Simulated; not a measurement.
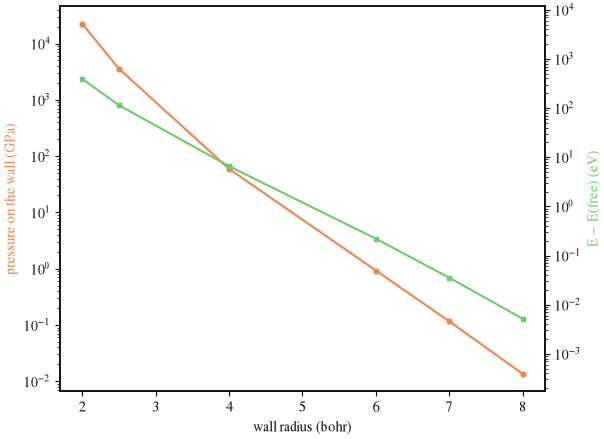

The Db²⁺ ion in the configuration [Rn] 5f14 6d2 7s1. It is put inside a hard spherical wall of varying radius. The calculation used the in-house radial solver at this level: scalar-relativistic Kohn-Sham, PBE, spin-unpolarised, spherical densities, finite nucleus. The plot shows the pressure on the wall (left axis) and the energy above the free species (right axis).

**How do pressure and energy grow as the wall closes in?**

The pressure grows from 0.014 GPa at 8 bohr through 0.93 GPa at 6 bohr to 22000 GPa at 2 bohr, and the energy above the free species from 0.00518 eV through 0.220 eV to 390.0 eV. The pressure is −dE/dV with V = 4πR³/3.

Cost: 9 timed runs behind this took 0.23 to 0.27 s of wall time each (median 0.25 s), on one thread (processor not recorded).
